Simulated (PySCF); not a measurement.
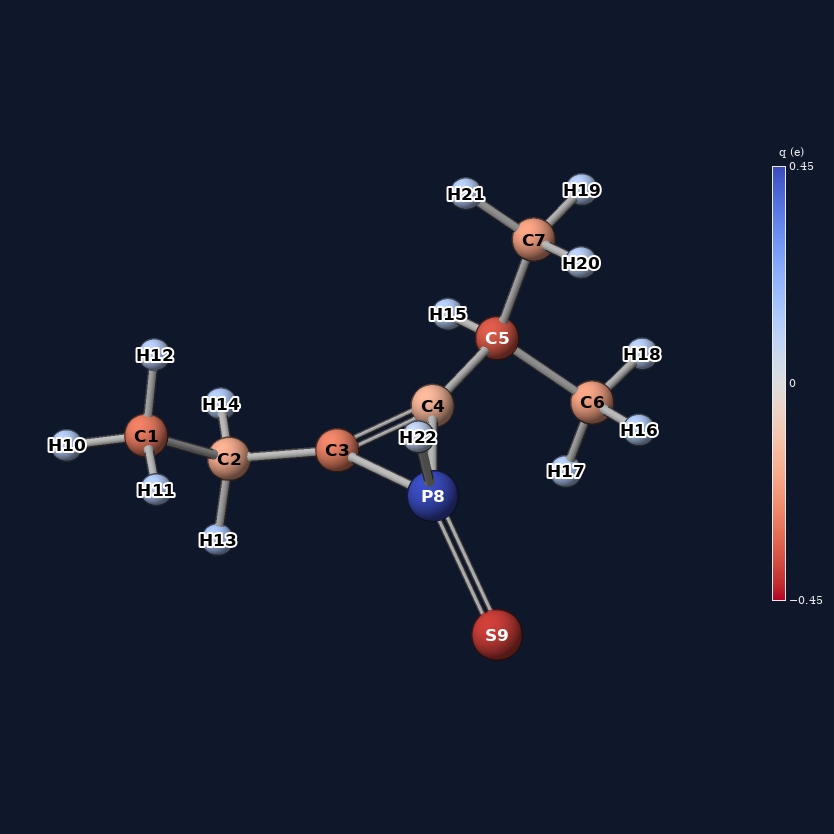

Atoms are coloured by their Mulliken charges. The geometry was computed by an optimisation with GFN2-xTB. No frequency run is at hand to confirm it as a minimum. Level of theory: PBE0/pcSseg-1, gas phase (PySCF 2.14.0).

Which atom carries the highest charge (most positive or least negative)?

P8 (0.45 e).

And the lowest?

S9 (−0.39 e).

List the Mulliken charges.

```
atom  value (e)
  C1      −0.28
  C2      −0.18
  C3      −0.27
  C4      −0.15
  C5      −0.35
  C6      −0.20
  C7      −0.20
  P8       0.45
  S9      −0.39
 H10       0.12
 H11       0.12
 H12       0.12
 H13       0.15
 H14       0.13
 H15       0.12
 H16       0.12
 H17       0.13
 H18       0.12
 H19       0.12
 H20       0.11
 H21       0.12
 H22       0.08
```

Mulliken values depend strongly on the basis set and can even reverse the polarity of a bond. The geometry is semi-empirical. Around P such bond lengths and angles can be off by a tenth of an ångström or more and by several degrees, and values that hang on the shape move with them.

Time and hardware: the PBE0/pcSseg-1 NMR shielding run behind this (22 atoms in its input) took 79 s on one thread of Arm Neoverse N1, with a peak memory of 1.1 GiB. The host was shared with other jobs.
